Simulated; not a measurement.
# MgHgO2: how the settings move a single-point run, part 2 of 2

How sensitive is a single-point run of MgHgO2 to its settings? A reference run comes first, then six runs with altered input. The cell is built on a prototype (ordering on zincblende) and needn't be the phase found in nature.

Reference level DFT, PBE, plane waves, PAW. Earlier steps stand in the parts before.

### Step 5. Changed: occupations.method methfessel_paxton, occupations.width 0.2

input.yaml

```yaml
crystal:
  lattice:
    - [3.3878496251, 0.0, 0.0]
    - [0.0, 3.3878496251, 0.0]
    - [0.0, 0.0, 5.0394973193]
  atoms:
    - { symbol: Mg, position: [0.0, 0.0, 0.0] }
    - { symbol: O, position: [0.0, 0.5, 0.2023172479] }
    - { symbol: Hg, position: [0.5, 0.5, 0.5] }
    - { symbol: O, position: [0.5, 0.0, 0.7976827521] }
kpoints:
  mp_grid: { grid: [6, 6, 4] }
hamiltonian:
  xc: pbe
scf:
  occupations: { method: methfessel_paxton, width: 0.2 }
  n_extra_bands: 5
output:
  forces: true
  stress: true
  eigenvalues: true
```

Run with:

```console
dft run input.yaml --threads 4 --pin off --max-ram 3686MiB --backend cpu --events-out ev --progress --plain --runs-dir out
```

Output:

```text
Warning: RAYON_NUM_THREADS=4 ignored (pool sized by the plan → 4); use --threads N
scf.n_extra_bands = 5 over 21 filled bands (N_el = 42.0): the run solves 26 bands
[... 10 set-up lines as earlier in the session ...]
Crystal: 4 atoms, lattice volume = 57.841 Å³
Basis set: ecut = 420 eV, 1109 PW (Γ), exchange–correlation on 48×48×72 points (8 copies of the dense FFT grid, shifted against one another)
Bands: 26, of which v1, the nominal top of the filled ones, is band 21 counted from 1 (20 counted from 0)
[... 2 set-up lines as earlier in the session ...]
k-points: 30 of 144 (time reversal used)
[... 10 set-up lines as earlier in the session ...]
SCF iter   1: F=—  HF=-16872.644171 eV  |F-HF|=—  |Δ(HF+E_count)|=         —  Δρ=2.18e-3  dr2=2.07e-3  ethr=1.77e-3  ⟨swp⟩=5.1  Hψ=3096  notcnv=0
preconditioner: auto → LDOS  [metal: Δε(μ)=0.028 eV  Ē_g=12.933 eV  σ=0.200 eV  W_gap=0.12  n_scr=16 (ndim 8)  ℏωp=24.9 eV  f_vac=0.053  D(μ)=0.80/eV (n_scr^D=2)  β→1.0]
SCF iter   2: F=—  HF=-16872.645146 eV  |F-HF|=—  |Δ(HF+E_count)|=   9.75e-4  S|Δr|=    0.00e0  Δρ=8.89e-4  dr2=3.82e-4  ethr=4.94e-6  ⟨swp⟩=3.2  Hψ=1656  notcnv=0
SCF iter   3: F=—  HF=-16872.645010 eV  |F-HF|=—  |Δ(HF+E_count)|=   1.37e-4  S|Δr|=    0.00e0  Δρ=2.15e-4  dr2=2.63e-5  ethr=9.10e-7  ⟨swp⟩=2.1  Hψ=1227  notcnv=0
SCF iter   4: F=—  HF=-16872.644911 eV  |F-HF|=—  |Δ(HF+E_count)|=   9.87e-5  S|Δr|=    0.00e0  Δρ=4.47e-5  dr2=1.05e-6  ethr=6.27e-8  ⟨swp⟩=2.0  Hψ=1082  notcnv=0
SCF iter   5: F=—  HF=-16872.644911 eV  |F-HF|=—  |Δ(HF+E_count)|=   1.39e-7  S|Δr|=    0.00e0  Δρ=2.19e-5  dr2=2.06e-7  ethr=2.38e-10  ⟨swp⟩=8.2  Hψ=3658  notcnv=0
SCF iter   6: F=-16872.644911 eV  HF=-16872.644911 eV  |F-HF|=1.38e-10  |Δ(HF+E_count)|=   5.55e-8  S|Δr|=    0.00e0  Δρ=3.19e-6  dr2=3.05e-9  ethr=2.38e-10  ⟨swp⟩=4.0  Hψ=2551  notcnv=0
SCF 1 converged in 6 iterations: F = -16872.644911 eV  dr2 = 3.05e-9
SCF converged after 6 iterations
Stability not checked: this state was not tested for a lower state beside it, because cold or Methfessel-Paxton smearing, or corrected tetrahedra, fill the levels in a way that the test cannot read (fill_not_monotonic; see scf.lower_state_search)
Free energy (F): -16872.644911 eV
Harris-Foulkes:  -16872.644911 eV  (|F-HF|=1.38e-10)
Internal energy: -16872.652467 eV  (E = F + TS)
E sigma→0 (E₀):  -16872.646800 eV
Entropy (-TS):   0.007556 eV (1.889 meV/atom)
Fermi energy:    8.133728 eV
Step filling:    the computed levels leave a gap of 0.0228 eV = 0.1 smearing widths at the electron count; against every level under it full and every level over it empty, smearing changes F+E_penalty+E_count by +3.309 meV and its σ→0 estimate by +1.420 meV
--- Per-component energies (eV) ---
  E_band       = -773.706493
  E_kinetic    = 1029.563464
  E_local      = -5016.077414  (includes V_loc(G=0)·N_el)
  E_nonlocal   = 266.229407
  E_hartree    = 1985.928392
  E_xc         = -396.791413
  E_vxc        = -487.737560  (∫ρ·V_xc dr)
  E_paw        = -10551.921512  (= ΣΔE_a)
  E_vpaw       = -537.543988  (= ΣTr[D̂ρ^β])
  E_aug_tail   = 0.005749  (compensation charges beyond the density's cutoff)
  E_ewald      = -4189.589141
  E_smearing   = 0.007556  (= −TS)
  E_closure    = -0.000000  (closes the sum)
  Σ components = -16872.644911   (vs F -16872.644911, Δ=0.00e0)
--- Forces (eV/Å), atoms counted from 1 ---
  atom   1  Mg    -0.00000000     0.00000000     0.00000000
  atom   2  O      0.00000000     0.00000000    -0.06217327
  atom   3  Hg     0.00000000     0.00000000    -0.00000000
  atom   4  O      0.00000000     0.00000000     0.06217327
  max |Σ_I F_I| component: 6.59e-17 eV/Å
--- Stress (GPa, compression-positive) ---
        3.894823       0.000000       0.000000
        0.000000       3.894823      -0.000000
        0.000000      -0.000000       3.819133
  P = ⅓ Tr σ = 3.8696 GPa (38.696 kbar)
--- Band table (eV; the first three rows and the last of 30) ---
  k-point 0: bands = ["-104.6185", "-64.4818", "-53.1341", "-53.1341", "-53.1015", "-31.2706", "-31.2257", "-31.2257", "-8.8612", "-8.1847", "2.3584", "2.4188", "2.7468", "2.7468", "3.6587", "4.5436", "6.1580", "6.1580", "7.1139", "8.1134", "8.1134", "8.1363", "14.1219", "17.2062", "19.1453", "20.3155"]
  k-point 1: bands = ["-104.6185", "-64.4818", "-53.1341", "-53.1341", "-53.1016", "-31.2706", "-31.2257", "-31.2257", "-8.7808", "-8.2662", "2.1936", "2.5042", "2.7115", "2.7115", "3.6590", "4.4883", "6.3149", "6.3149", "6.7541", "7.9877", "7.9877", "9.1993", "13.4071", "17.3813", "19.4432", "20.2240"]
  k-point 2: bands = ["-104.6185", "-64.4818", "-53.1341", "-53.1341", "-53.1016", "-31.2707", "-31.2257", "-31.2257", "-8.6576", "-8.3907", "2.0955", "2.5273", "2.6776", "2.6776", "3.6593", "4.4134", "6.4973", "6.4973", "6.6520", "7.8353", "7.8353", "10.3427", "12.4083", "17.5684", "19.7596", "20.1405"]
  k-point 29: bands = ["-104.6182", "-64.4807", "-53.1431", "-53.1431", "-53.0999", "-31.2668", "-31.2401", "-31.2401", "-8.2179", "-8.2179", "2.4214", "2.9113", "3.1917", "3.1917", "3.5764", "5.0209", "5.4971", "5.6772", "6.1967", "6.1967", "6.6392", "13.5595", "14.8322", "14.8322", "17.9343", "18.3833"]
```

It took 1.2 s on 4 threads of Arm Neoverse V1, shared host; peak memory 0.36 GiB.

Changing the smearing leaves the energy as it was (+0.4 meV/atom). Cost: 6 SCF cycles against 7.

### Step 6. Changing settings: occupations.method cold, occupations.width 0.001

input.yaml

```yaml
crystal:
  lattice:
    - [3.3878496251, 0.0, 0.0]
    - [0.0, 3.3878496251, 0.0]
    - [0.0, 0.0, 5.0394973193]
  atoms:
    - { symbol: Mg, position: [0.0, 0.0, 0.0] }
    - { symbol: O, position: [0.0, 0.5, 0.2023172479] }
    - { symbol: Hg, position: [0.5, 0.5, 0.5] }
    - { symbol: O, position: [0.5, 0.0, 0.7976827521] }
kpoints:
  mp_grid: { grid: [6, 6, 4] }
hamiltonian:
  xc: pbe
scf:
  occupations: { method: cold, width: 0.001 }
  n_extra_bands: 5
output:
  forces: true
  stress: true
  eigenvalues: true
```

Run with:

```console
dft run input.yaml --threads 4 --pin off --max-ram 3686MiB --backend cpu --events-out ev --progress --plain --runs-dir out
```

Output:

```text
Warning: RAYON_NUM_THREADS=4 ignored (pool sized by the plan → 4); use --threads N
scf.n_extra_bands = 5 over 21 filled bands (N_el = 42.0): the run solves 26 bands
[... 10 set-up lines as earlier in the session ...]
Crystal: 4 atoms, lattice volume = 57.841 Å³
Basis set: ecut = 420 eV, 1109 PW (Γ), exchange–correlation on 48×48×72 points (8 copies of the dense FFT grid, shifted against one another)
Bands: 26, of which v1, the nominal top of the filled ones, is band 21 counted from 1 (20 counted from 0)
[... 2 set-up lines as earlier in the session ...]
k-points: 30 of 144 (time reversal used)
[... 10 set-up lines as earlier in the session ...]
SCF iter   1: F=—  HF=-16872.647501 eV  |F-HF|=—  |Δ(HF+E_count)|=         —  Δρ=2.33e-3  dr2=2.10e-3  ethr=1.77e-3  ⟨swp⟩=6.0  Hψ=3274  notcnv=0
preconditioner: auto → none  [insulator: Δε(μ)=0.028 eV  Ē_g=12.933 eV  σ=0.001 eV  W_gap=1.00  n_scr=16 (ndim 8)  ℏωp=24.9 eV  f_vac=0.053  D(μ)=0.00/eV (n_scr^D=0)  ε∞_Penn≈4.7]
SCF iter   2: F=—  HF=-16872.648256 eV  |F-HF|=—  |Δ(HF+E_count)|=   7.55e-4  S|Δr|=    0.00e0  Δρ=1.13e-3  dr2=4.08e-4  ethr=5.00e-6  ⟨swp⟩=2.6  Hψ=1632  notcnv=0  defer=30
SCF iter   3: F=—  HF=-16872.648292 eV  |F-HF|=—  |Δ(HF+E_count)|=   3.59e-5  S|Δr|=    0.00e0  Δρ=6.90e-4  dr2=2.17e-4  ethr=9.72e-7  ⟨swp⟩=2.3  Hψ=1269  notcnv=0  defer=30
SCF iter   4: F=—  HF=-16872.648280 eV  |F-HF|=—  |Δ(HF+E_count)|=   1.18e-5  S|Δr|=    0.00e0  Δρ=1.99e-4  dr2=9.01e-6  ethr=5.16e-7  ⟨swp⟩=2.0  Hψ=1078  notcnv=0  defer=30
SCF iter   5: F=—  HF=-16872.648201 eV  |F-HF|=—  |Δ(HF+E_count)|=   7.89e-5  S|Δr|=    0.00e0  Δρ=3.01e-5  dr2=3.02e-7  ethr=2.15e-8  ⟨swp⟩=2.0  Hψ=1206  notcnv=0  defer=30
SCF iter   6: F=-16872.648202 eV  HF=-16872.648202 eV  |F-HF|=4.47e-8  |Δ(HF+E_count)|=   4.81e-7  S|Δr|=    0.00e0  Δρ=1.13e-5  dr2=3.87e-8  ethr=2.38e-10  ⟨swp⟩=7.2  Hψ=3252  notcnv=0
SCF 1 converged in 6 iterations: F = -16872.648202 eV  dr2 = 3.87e-8
SCF converged after 6 iterations
Stability not checked: this state was not tested for a lower state beside it, because cold or Methfessel-Paxton smearing, or corrected tetrahedra, fill the levels in a way that the test cannot read (fill_not_monotonic; see scf.lower_state_search)
Free energy (F): -16872.648202 eV
Harris-Foulkes:  -16872.648202 eV  (|F-HF|=4.47e-8)
Internal energy: -16872.648202 eV  (E = F + TS)
E sigma→0 (E₀):  -16872.648202 eV
Fermi energy:    8.129103 eV
Step filling:    the computed levels leave a gap of 0.0189 eV = 18.9 smearing widths at the electron count; against every level under it full and every level over it empty, smearing changes F+E_penalty+E_count by -2.78e-45 meV and its σ→0 estimate by -5.65e-42 meV
--- Per-component energies (eV) ---
  E_band       = -773.569320
  E_kinetic    = 1029.602977
  E_local      = -5016.247181  (includes V_loc(G=0)·N_el)
  E_nonlocal   = 266.246518
  E_hartree    = 1986.064302
  E_xc         = -396.789959
  E_vxc        = -487.735396  (∫ρ·V_xc dr)
  E_paw        = -10551.941468  (= ΣΔE_a)
  E_vpaw       = -537.564642  (= ΣTr[D̂ρ^β])
  E_aug_tail   = 0.005751  (compensation charges beyond the density's cutoff)
  E_ewald      = -4189.589141
  E_smearing   = 0.000000  (= −TS)
  E_closure    = 0.000000  (closes the sum)
  Σ components = -16872.648202   (vs F -16872.648202, Δ=0.00e0)
--- Forces (eV/Å), atoms counted from 1 ---
  atom   1  Mg    -0.00000000     0.00000000     0.00000000
  atom   2  O      0.00000000     0.00000000    -0.06832850
  atom   3  Hg     0.00000000     0.00000000    -0.00000000
  atom   4  O      0.00000000     0.00000000     0.06832850
  max |Σ_I F_I| component: 6.59e-17 eV/Å
--- Stress (GPa, compression-positive) ---
        3.901259       0.000000       0.000000
        0.000000       3.901259      -0.000000
        0.000000      -0.000000       3.857581
  P = ⅓ Tr σ = 3.8867 GPa (38.867 kbar)
--- Band table (eV; the first three rows and the last of 30) ---
  k-point 0: bands = ["-104.6144", "-64.4807", "-53.1308", "-53.1308", "-53.0972", "-31.2693", "-31.2246", "-31.2246", "-8.8563", "-8.1795", "2.3601", "2.4206", "2.7498", "2.7498", "3.6605", "4.5466", "6.1635", "6.1635", "7.1171", "8.1189", "8.1189", "8.1378", "14.1237", "17.2093", "19.1479", "20.3163"]
  k-point 1: bands = ["-104.6144", "-64.4807", "-53.1308", "-53.1308", "-53.0972", "-31.2693", "-31.2246", "-31.2246", "-8.7759", "-8.2612", "2.1952", "2.5059", "2.7146", "2.7146", "3.6608", "4.4914", "6.3205", "6.3205", "6.7566", "7.9931", "7.9931", "9.2013", "13.4095", "17.3837", "19.4456", "20.2249"]
  k-point 2: bands = ["-104.6144", "-64.4807", "-53.1308", "-53.1308", "-53.0972", "-31.2694", "-31.2246", "-31.2246", "-8.6525", "-8.3857", "2.0971", "2.5291", "2.6807", "2.6807", "3.6612", "4.4164", "6.5031", "6.5031", "6.6545", "7.8405", "7.8405", "10.3445", "12.4114", "17.5702", "19.7619", "20.1414"]
  k-point 29: bands = ["-104.6141", "-64.4796", "-53.1399", "-53.1399", "-53.0956", "-31.2655", "-31.2390", "-31.2390", "-8.2128", "-8.2128", "2.4233", "2.9145", "3.1947", "3.1947", "3.5787", "5.0260", "5.5012", "5.6803", "6.1991", "6.1991", "6.6445", "13.5627", "14.8338", "14.8338", "17.9367", "18.3848"]
```

Run time: 1.2 s. Hardware: 4 threads of Arm Neoverse V1, shared host; peak memory 0.36 GiB.

Changing the smearing hardly moves the energy: 0.0 meV/atom. Cost: 6 SCF cycles against 7.

### Step 7. A further run, with the input changed

input.yaml

```yaml
crystal:
  lattice:
    - [3.3878496251, 0.0, 0.0]
    - [0.0, 3.3878496251, 0.0]
    - [0.0, 0.0, 5.0394973193]
  atoms:
    - { symbol: Mg, position: [0.0, 0.0, 0.0] }
    - { symbol: O, position: [0.0, 0.5, 0.2023172479] }
    - { symbol: Hg, position: [0.5, 0.5, 0.5] }
    - { symbol: O, position: [0.5, 0.0, 0.7976827521] }
kpoints:
  mp_grid: { grid: [6, 6, 4] }
hamiltonian:
  xc: pbe
scf:
  occupations: { method: fermi_dirac, width: 0.02 }
  n_extra_bands: 0
output:
  forces: true
  stress: true
  eigenvalues: true
```

Run with:

```console
dft run input.yaml --threads 4 --pin off --max-ram 3686MiB --backend cpu --events-out ev --progress --plain --runs-dir out
```

Output:

```text
Error: inconsistent input (scf.n_extra_bands, scf.occupations.method): n_bands = 21 leaves no empty band above the 21 bands per channel that the deck's 42 electrons occupy, and the occupations search for the Fermi level (a smearing at a finite width, or tetrahedra): a level found among occupied bands alone can fill a metal as an insulator; raise scf.n_extra_bands until at least 22 bands are solved (omitted, it auto-derives to 26) (see scf.n_extra_bands in the input reference)
```

It took 0.04 s on 4 threads of Arm Neoverse V1, shared host; peak memory 0.08 GiB.

### Step 8. Diagnosis

The program refused the input before any cycle. It says: «inconsistent input (scf.n_extra_bands, scf.occupations.method): n_bands = 21 leaves no empty band above the 21 bands per channel that the deck's 42 electrons occupy ...»

Look at the input: scf.n_extra_bands is 0. There are no spare bands for the search of the Fermi level.

What to do: set scf.n_extra_bands to 5.

### Step 9. Variant: xc pbesol

input.yaml

```yaml
crystal:
  lattice:
    - [3.3878496251, 0.0, 0.0]
    - [0.0, 3.3878496251, 0.0]
    - [0.0, 0.0, 5.0394973193]
  atoms:
    - { symbol: Mg, position: [0.0, 0.0, 0.0] }
    - { symbol: O, position: [0.0, 0.5, 0.2023172479] }
    - { symbol: Hg, position: [0.5, 0.5, 0.5] }
    - { symbol: O, position: [0.5, 0.0, 0.7976827521] }
kpoints:
  mp_grid: { grid: [6, 6, 4] }
hamiltonian:
  xc: pbesol
scf:
  occupations: { method: fermi_dirac, width: 0.02 }
  n_extra_bands: 5
output:
  forces: true
  stress: true
  eigenvalues: true
```

Run with:

```console
dft run input.yaml --threads 4 --pin off --max-ram 3686MiB --backend cpu --events-out ev --progress --plain --runs-dir out
```

Output:

```text
Warning: RAYON_NUM_THREADS=4 ignored (pool sized by the plan → 4); use --threads N
scf.n_extra_bands = 5 over 21 filled bands (N_el = 42.0): the run solves 26 bands
[... 5 set-up lines as earlier in the session ...]
Functional definition: PBEsol
  exchange = pbesol_x
  correlation = pbesol_c
Crystal: 4 atoms, lattice volume = 57.841 Å³
Basis set: ecut = 420 eV, 1109 PW (Γ), exchange–correlation on 48×48×72 points (8 copies of the dense FFT grid, shifted against one another)
Bands: 26, of which v1, the nominal top of the filled ones, is band 21 counted from 1 (20 counted from 0)
[... 2 set-up lines as earlier in the session ...]
k-points: 30 of 144 (time reversal used)
[... 4 set-up lines as earlier in the session ...]
PAW frozen core: Mg, regenerated for the run's functional, and the local potential with it (the file was generated under x = pbe(κ = 0.804, μ = 0.2195149727645171), c = pbe(β = 0.06672455060314922))
PAW frozen core: O, regenerated for the run's functional, and the local potential with it (the file was generated under x = pbe(κ = 0.804, μ = 0.2195149727645171), c = pbe(β = 0.06672455060314922))
PAW frozen core: Hg, regenerated for the run's functional, and the local potential with it (the file was generated under x = pbe(κ = 0.804, μ = 0.2195149727645171), c = pbe(β = 0.06672455060314922))
[... 5 set-up lines as earlier in the session ...]
Functional: x = pbesol(κ = 0.804, μ = 0.12345679012345678), c = pbesol(β = 0.046)
SCF iter   1: F=—  HF=-16702.327474 eV  |F-HF|=—  |Δ(HF+E_count)|=         —  Δρ=1.51e-2  dr2=1.20e-1  ethr=1.77e-3  ⟨swp⟩=6.0  Hψ=3251  notcnv=0
preconditioner: auto → none  [insulator: Δε(μ)=0.955 eV  Ē_g=12.755 eV  σ=0.020 eV  W_gap=0.57  n_scr=16 (ndim 8)  ℏωp=24.9 eV  f_vac=0.053  D(μ)=0.43/eV (n_scr^D=0)  ε∞_Penn≈4.8]
SCF iter   2: F=—  HF=-16702.319323 eV  |F-HF|=—  |Δ(HF+E_count)|=   8.15e-3  Δρ=1.24e-2  dr2=8.41e-2  ethr=2.87e-4  ⟨swp⟩=2.1  Hψ=1533  notcnv=0  defer=29
SCF iter   3: F=—  HF=-16702.299348 eV  |F-HF|=—  |Δ(HF+E_count)|=   2.00e-2  Δρ=1.15e-3  dr2=4.80e-4  ethr=2.00e-4  ⟨swp⟩=2.1  Hψ=1128  notcnv=0  defer=29
SCF iter   4: F=—  HF=-16702.299359 eV  |F-HF|=—  |Δ(HF+E_count)|=   1.13e-5  Δρ=4.45e-4  dr2=4.51e-5  ethr=1.14e-6  ⟨swp⟩=2.2  Hψ=1409  notcnv=0  defer=29
SCF iter   5: F=—  HF=-16702.299326 eV  |F-HF|=—  |Δ(HF+E_count)|=   3.32e-5  Δρ=6.53e-5  dr2=1.13e-6  ethr=1.07e-7  ⟨swp⟩=2.3  Hψ=1247  notcnv=0  defer=29
SCF iter   6: F=-16702.299327 eV  HF=-16702.299327 eV  |F-HF|=1.77e-8  |Δ(HF+E_count)|=   1.44e-6  Δρ=7.95e-6  dr2=1.74e-8  ethr=2.38e-10  ⟨swp⟩=8.5  Hψ=3377  notcnv=0
SCF 1 converged in 6 iterations: F = -16702.299327 eV  dr2 = 1.74e-8
SCF converged after 6 iterations
Free energy (F): -16702.299327 eV
Harris-Foulkes:  -16702.299327 eV  (|F-HF|=1.77e-8)
Internal energy: -16702.298699 eV  (E = F + TS)
E sigma→0 (E₀):  -16702.299013 eV
Entropy (-TS):   -0.000628 eV (-0.157 meV/atom)
Fermi energy:    7.967455 eV
--- Per-component energies (eV) ---
  E_band       = -777.741085
  E_kinetic    = 1027.308496
  E_local      = -5014.843276  (includes V_loc(G=0)·N_el)
  E_nonlocal   = 271.207792
  E_hartree    = 1980.736768
  E_xc         = -392.332161
  E_vxc        = -484.589901  (∫ρ·V_xc dr)
  E_paw        = -10385.250952  (= ΣΔE_a)
  E_vpaw       = -538.302987  (= ΣTr[D̂ρ^β])
  E_aug_tail   = 0.005686  (compensation charges beyond the density's cutoff)
  E_ewald      = -4189.589141
  E_core_change = 0.458089  (= ΣΔE_core)
  E_smearing   = -0.000628  (= −TS)
  E_closure    = -0.000000  (closes the sum)
  Σ components = -16702.299327   (vs F -16702.299327, Δ=0.00e0)
--- Forces (eV/Å), atoms counted from 1 ---
  atom   1  Mg    -0.00000000     0.00000000     0.00000000
  atom   2  O      0.00000000     0.00000000     0.14088620
  atom   3  Hg     0.00000000     0.00000000    -0.00000000
  atom   4  O      0.00000000     0.00000000    -0.14088620
  max |Σ_I F_I| component: 6.59e-17 eV/Å
--- Stress (GPa, compression-positive) ---
       -0.181919       0.000000       0.000000
        0.000000      -0.181919      -0.000000
        0.000000      -0.000000      -0.893357
  P = ⅓ Tr σ = -0.4191 GPa (-4.191 kbar)
--- Band table (eV; the first three rows and the last of 30) ---
  k-point 0: bands = ["-104.8167", "-64.2050", "-53.2698", "-53.2698", "-53.2392", "-31.1843", "-31.1425", "-31.1425", "-8.9492", "-8.2551", "2.1805", "2.2733", "2.5930", "2.5930", "3.5375", "4.3657", "5.9887", "5.9887", "6.9369", "7.9068", "7.9600", "7.9600", "13.8412", "16.9594", "18.7965", "20.0670"]
  k-point 1: bands = ["-104.8167", "-64.2050", "-53.2698", "-53.2698", "-53.2392", "-31.1844", "-31.1425", "-31.1425", "-8.8663", "-8.3395", "2.0318", "2.3391", "2.5567", "2.5567", "3.5378", "4.3052", "6.1494", "6.1494", "6.5777", "7.8313", "7.8313", "8.9867", "13.1333", "17.1072", "19.1010", "19.9739"]
  k-point 2: bands = ["-104.8167", "-64.2050", "-53.2698", "-53.2698", "-53.2392", "-31.1844", "-31.1425", "-31.1425", "-8.7384", "-8.4688", "1.9362", "2.3566", "2.5218", "2.5218", "3.5382", "4.2253", "6.3368", "6.3368", "6.4854", "7.6746", "7.6746", "10.1526", "12.1237", "17.2645", "19.4473", "19.8890"]
  k-point 29: bands = ["-104.8164", "-64.2039", "-53.2789", "-53.2789", "-53.2375", "-31.1804", "-31.1574", "-31.1574", "-8.2883", "-8.2883", "2.2687", "2.7423", "3.0488", "3.0488", "3.4291", "4.8467", "5.3026", "5.5054", "6.0057", "6.0057", "6.4889", "13.3722", "14.5764", "14.5764", "17.6086", "18.0938"]
```

Run time: 1.2 s. Hardware: 4 threads of Arm Neoverse V1, shared host; peak memory 0.36 GiB.

After a change of functional the difference of the totals has no physical meaning; the pressure goes from 3.9 to -0.4 GPa, the gap on the mesh closes (it was 0.02 eV) and the largest force goes from 0.07 to 0.14 eV/Å. At this fixed cell a lower pressure means that this functional prefers a smaller volume than the reference.

### Step 10. All runs together

This closing draws on all 2 parts.

| run | ending | energy change | pressure (GPa) | gap (eV) | force (eV/Å) | cycles | time |
| --- | --- | --- | --- | --- | --- | --- | --- |
| reference | converged | 0 | 3.9 | 0.02 | 0.07 | 7 | 1.2 s |
| 1: preconditioner resta | converged | 0.0 meV/atom | 3.9 | 0.02 | 0.07 | 6 | 1.2 s |
| 2: occupations.method gaussian, occupations.width 0.001 | converged | 0.0 meV/atom (σ→0) | 3.9 | 0.02 | 0.07 | 6 | 1.2 s |
| 3: occupations.method methfessel_paxton, occupations.width 0.2 | converged | +0.4 meV/atom (σ→0) | 3.9 | 0.02 | 0.06 | 6 | 1.2 s |
| 4: occupations.method cold, occupations.width 0.001 | converged | 0.0 meV/atom (σ→0) | 3.9 | 0.02 | 0.07 | 6 | 1.2 s |
| 5: n_extra_bands 0 | refused | - | - | - | - | - | 0.04 s |
| 6: xc pbesol | converged | not comparable | -0.4 | 0.00 | 0.14 | 6 | 1.2 s |

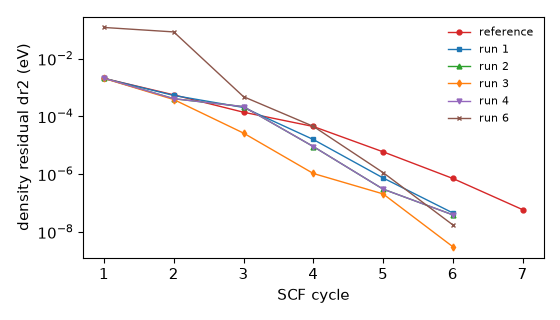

Residual by cycle in the longest SCF loop of each run; runs are numbered as in the table.

The pressure spans -0.4 to 3.9 GPa over the reference and the converged variants. 1 of the 6 altered inputs did not end normally.
